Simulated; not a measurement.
## PdC3: single-point calculation

The run: single-point calculation of PdC3 (Im-3m, 4 atoms in the cell). Method and program: DFT PBE, scalar-relativistic, plane waves, PAW, no spin polarisation.

The structure was made by a generator, so it may or may not be a known phase. Figures and captions count atoms from 1; the log counts them from 0 in places.

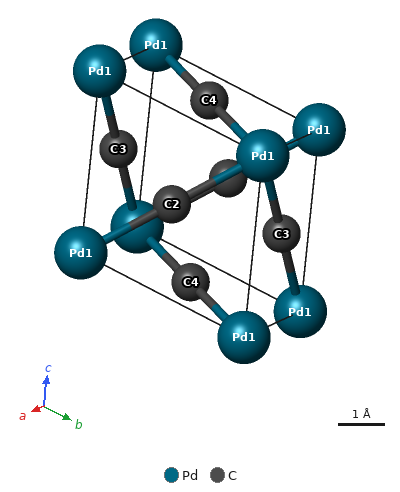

*The structure as given in the input (ball-and-stick view of the cell of the calculation, seen slightly off an axis; atoms are numbered from 1 in the order of the input).*

### Input
```yaml
crystal:
  lattice:
    - [-2.33440332, 2.33440332, 2.33440332]
    - [2.33440332, -2.33440332, 2.33440332]
    - [2.33440332, 2.33440332, -2.33440332]
  atoms:
    - { symbol: Pd, position: [0.0, 0.0, 0.0] }
    - { symbol: C, position: [0.0, 0.5, 0.5] }
    - { symbol: C, position: [0.5, 0.0, 0.5] }
    - { symbol: C, position: [0.5, 0.5, 0.0] }
basis:
  ecutwfc: 420
kpoints:
  mp_grid: { grid: [6, 6, 6] }
hamiltonian:
  xc: pbe
scf:
  occupations: { method: gaussian, width: 0.1 }
  lower_state_search: "off"
output:
  forces: true
  stress: true
  eigenvalues: true
```

Command:
```bash
dft run input.yaml --threads 1 --pin off --max-ram 2048MiB --backend cpu --events-out ev --progress --plain --runs-dir out
```

### Output
```
Engine: dft, x86_64-unknown-linux-gnu
Pseudopotentials: kind: paw
Pseudopotential: Pd, paw, valence charge 18, recommended cutoff 420 eV (normal), Pd.paw
Pseudopotential: C, paw, valence charge 4, recommended cutoff 420 eV (normal), C.paw
Functional definition: PBE
  parameter kappa = 0.804
  parameter beta = 0.06672455060314922
  exchange = pbe_x(kappa = kappa, mu = beta*pi^2/3)
  correlation = pbe_c(beta = beta)
Crystal: 4 atoms, lattice volume = 50.885 Å³
Basis set: ecut = 420 eV, 959 PW (Γ), exchange–correlation on 60×60×60 points (8 copies of the dense FFT grid, shifted against one another)
Bands: 19, of which v1, the nominal top of the filled ones, is band 15 counted from 1 (14 counted from 0)
Symmetry: 48 space group operations
Space group: Im-3m (ITA 229), of the structure as read, at distance tolerance 3.7e-5 Å
k-points: 16 of 216
Non-local potential: Pd, projectors of the file, l = 0: 2, l = 1: 2, l = 2: 2, l = 3: 1
Non-local potential: C, projectors of the file, l = 0: 2, l = 1: 2, l = 2: 1
PAW form: soft (Blöchl's): semilocal exchange-correlation on the pseudo side does not see the compensation charge
PAW one-centre angular grid: Pd, 590 points (default); XC on 64 Gauss nodes
PAW one-centre angular grid: C, 110 points (default); XC on 64 Gauss nodes
Initial density: superposition of atomic densities (neutral atoms: chi_scale 0, normalization atom), corrected by the library's trained network
Initial wavefunctions: pseudopotential atomic-orbital guess
Functional: x = pbe(κ = 0.804, μ = 0.2195149727645171), c = pbe(β = 0.06672455060314922)
SCF iter   1: F=—  HF=-7713.123264 eV  |F-HF|=—  |Δ(HF+E_count)|=         —  Δρ=9.05e-3  dr2=5.48e-2  ethr=1.77e-3  ⟨swp⟩=4.3  Hψ=1201  notcnv=0
preconditioner: auto → Kerker (q_TF=auto, 2.498 Å⁻¹)  [metal: Δε(μ)=0.040 eV  Ē_g=6.188 eV  σ=0.100 eV  W_gap=0.22  n_scr=12 (ndim 8)  ℏωp=24.4 eV  f_vac=0.000  D(μ)=6.68/eV (n_scr^D=86)]
SCF iter   2: F=—  HF=-7713.121238 eV  |F-HF|=—  |Δ(HF+E_count)|=   2.03e-3  Δρ=3.48e-3  dr2=1.03e-2  ethr=1.83e-4  ⟨swp⟩=1.0  Hψ=432  notcnv=0
SCF iter   3: F=—  HF=-7713.120565 eV  |F-HF|=—  |Δ(HF+E_count)|=   6.72e-4  Δρ=7.80e-4  dr2=4.62e-4  ethr=3.45e-5  ⟨swp⟩=1.1  Hψ=304  notcnv=0
SCF iter   4: F=—  HF=-7713.120576 eV  |F-HF|=—  |Δ(HF+E_count)|=   1.04e-5  Δρ=2.40e-4  dr2=1.38e-5  ethr=1.54e-6  ⟨swp⟩=1.4  Hψ=346  notcnv=0
SCF iter   5: F=—  HF=-7713.120586 eV  |F-HF|=—  |Δ(HF+E_count)|=   1.02e-5  Δρ=3.31e-5  dr2=4.50e-7  ethr=4.60e-8  ⟨swp⟩=2.8  Hψ=577  notcnv=0
SCF iter   6: F=-7713.120586 eV  HF=-7713.120586 eV  |F-HF|=2.51e-9  |Δ(HF+E_count)|=   6.54e-7  Δρ=5.96e-6  dr2=2.18e-8  ethr=3.33e-10  ⟨swp⟩=4.7  Hψ=1139  notcnv=0
SCF 1 converged in 6 iterations: F = -7713.120586 eV  dr2 = 2.18e-8
  greatest PAW one-centre occupation: 0.999 electrons in one spin orbital (limit 2), on the Pd atom at site 0 (counted from 0), in its partial waves of l = 0
```

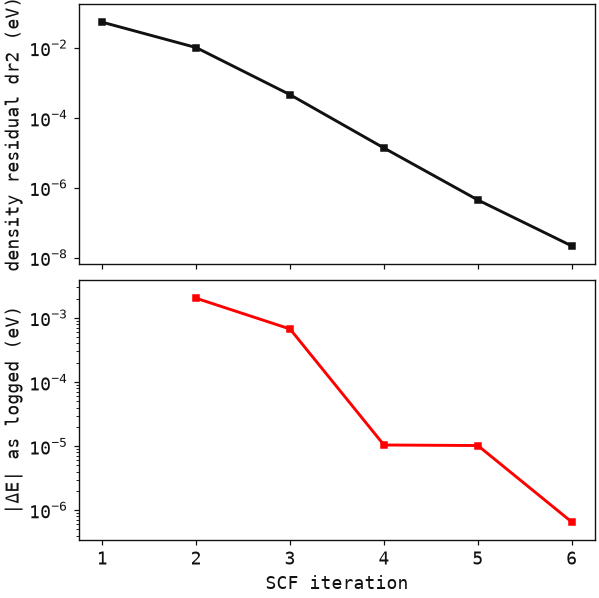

*Convergence of the self-consistent field: density residual dr2 and size of the energy change against the SCF iteration.*

The residual falls at every step.

```
SCF converged after 6 iterations
Free energy (F): -7713.120586 eV
Harris-Foulkes:  -7713.120586 eV  (|F-HF|=2.51e-9)
Internal energy: -7713.086071 eV  (E = F + TS)
E sigma→0 (E₀):  -7713.103329 eV
Entropy (-TS):   -0.034515 eV (-8.629 meV/atom)
Fermi energy:    8.278620 eV
--- Per-component energies (eV) ---
  E_band       = -317.563408
  E_kinetic    = 727.091674
  E_local      = -2887.148602  (includes V_loc(G=0)·N_el)
  E_nonlocal   = 299.082425
  E_hartree    = 1126.961361
  E_xc         = -298.186189
  E_vxc        = -370.707634  (∫ρ·V_xc dr)
  E_paw        = -4040.762769  (= ΣΔE_a)
  E_vpaw       = -339.798936  (= ΣTr[D̂ρ^β])
  E_aug_tail   = 0.000251  (compensation charges beyond the density's cutoff)
  E_ewald      = -2640.124223
  E_smearing   = -0.034515  (= −TS)
  E_closure    = 0.000000  (closes the sum)
  Σ components = -7713.120586   (vs F -7713.120586, Δ=0.00e0)
--- Forces (eV/Å), atoms counted from 1 ---
  atom   1  Pd     0.00000000    -0.00000000    -0.00000000
  atom   2  C      0.00000000    -0.00000000    -0.00000000
  atom   3  C      0.00000000     0.00000000     0.00000000
  atom   4  C      0.00000000    -0.00000000     0.00000000
  max |Σ_I F_I| component: 2.59e-30 eV/Å
--- Stress (GPa, compression-positive) ---
      -35.190322       0.000000      -0.000000
        0.000000     -35.190322       0.000000
        0.000000       0.000000     -35.190322
  P = ⅓ Tr σ = -35.1903 GPa (-351.903 kbar)
--- Band table (eV; the first three rows and the last of 16) ---
  k-point 0: bands = ["-76.4293", "-42.1105", "-42.1105", "-42.1105", "-4.3242", "1.1913", "1.1913", "5.5930", "5.5930", "5.5930", "5.8928", "5.8928", "5.8928", "7.3637", "7.3637", "7.9104", "7.9104", "7.9104", "13.6124"]
  k-point 1: bands = ["-76.4293", "-42.1110", "-42.1107", "-42.1105", "-4.0346", "0.6597", "1.1772", "4.8399", "5.0521", "5.6797", "5.7692", "6.2760", "6.4639", "6.6855", "7.1592", "7.8052", "8.3626", "9.6940", "13.0052"]
  k-point 2: bands = ["-76.4293", "-42.1120", "-42.1111", "-42.1104", "-3.2193", "-0.5247", "1.2038", "4.2237", "4.4091", "4.5324", "5.7694", "5.9046", "7.3744", "7.5245", "7.7507", "8.1886", "8.9110", "11.4243", "11.6610"]
  k-point 15: bands = ["-76.4292", "-42.1122", "-42.1122", "-42.1122", "-1.8816", "-1.8816", "2.2505", "3.9541", "3.9541", "3.9541", "6.0305", "6.0305", "6.0305", "7.0723", "7.0723", "9.1230", "9.1230", "9.1230", "13.8107"]
```

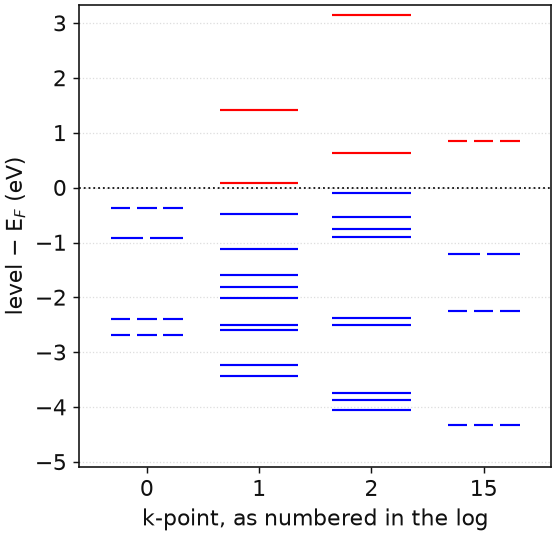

*Kohn–Sham levels near the Fermi level (dotted) at the few k-points that the log prints; levels within 0.02 eV of each other stand side by side.*

The system is metallic on the full mesh.

### Results in brief

| quantity | value |
| --- | --- |
| outcome | converged |
| space group (tolerance 0.01 Å) | Im-3m (229) |
| electrons treated | 30 |
| free energy | −7713.1206 eV |
| Fermi energy | 8.279 eV |
| gap on the k-point mesh | none (metallic) |
| pressure | −35.19 GPa |
| largest force (length of the vector) | under 0.001 eV/Å |
| hardware | 1 thread of Intel Xeon (Granite Rapids), 64 GiB of memory available, shared host |
| wall time | 0.68 s |
| peak memory | 0.43 GiB |

The cell is under a tension of 35 GPa at this level, so it is not at its equilibrium volume.
